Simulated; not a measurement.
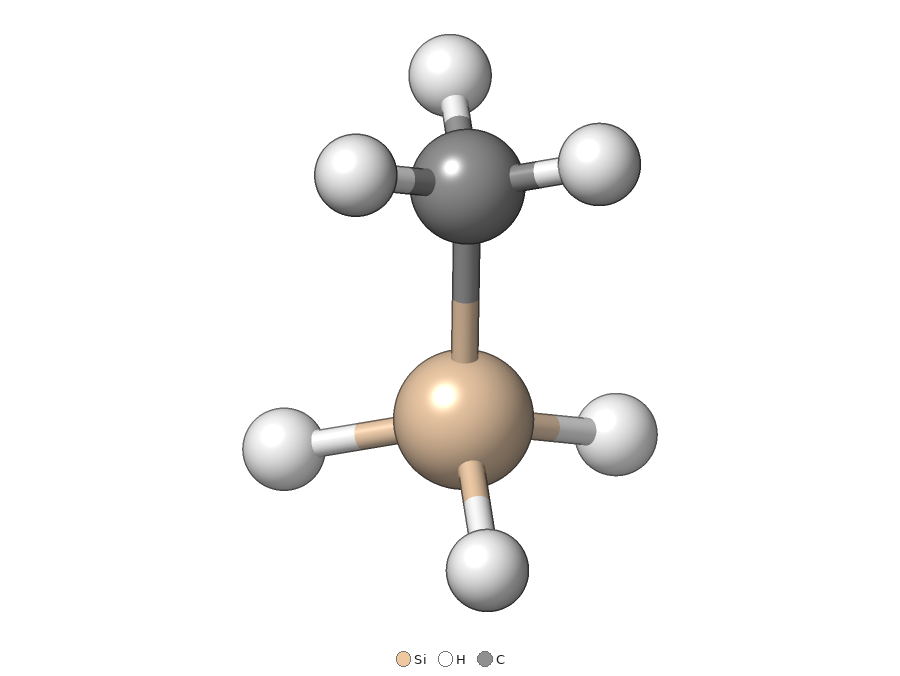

Computed geometry: PBE0-D4/def2-TZVP optimisation. Properties computed with RKS PBE0-D4/def2-TZVP.

Predict the main results.

The species is CH6Si.
- dipole moment: 0.83 D
- harmonic zero-point energy: 159.8 kJ/mol
- dispersion correction: −8.1 kJ/mol

The PBE0-D4/def2-TZVP vibrational analysis behind this (8 atoms in its input) took 19 s of wall time on 4 threads of Arm Neoverse V2. The host was shared with other jobs. The program was a development build.
